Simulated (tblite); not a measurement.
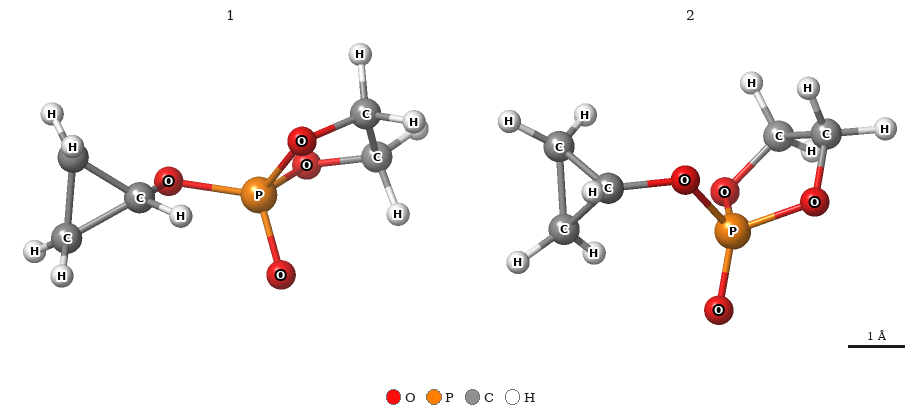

Two geometries of C5H9O4P, drawn at one scale. One is the start of a relaxation, the other its converged end. The picture is a ball-and-stick view, seen at a tilt.

Computed with tblite 0.8.0, GFN2-xTB geometry optimisation, gas phase. 

**Which geometry has the lower energy?**

Structure 2 is the relaxed one. Over 188 geometry steps the energy falls by 122.0 kJ/mol. The largest move after the best rigid fit is that of an H atom, 2.44 Å. Largest moves by element: H 2.44 Å, O 2.15 Å, C 1.12 Å, P 1.06 Å. Near-neighbour distances that change, for instance: O–P 1.707 → 1.601 Å, O–P 1.703 → 1.627 Å, O–P 1.517 → 1.449 Å, C–C 1.492 → 1.547 Å. Among the angles between lasting bonds that change: P–O–C 106.8° → 121.5°, P–O–C 97.6° → 111.4°, O–P–O 113.8° → 100.5°. Groups turn about C–O by about 125°, O–P by about 110°, O–P by about 65°.

The GFN2-xTB geometry optimisation behind this (19 atoms in its input) took 1.5 s on one thread of Intel Xeon Platinum 8488C, with a peak memory of 0.18 GiB. The host was shared with other jobs.
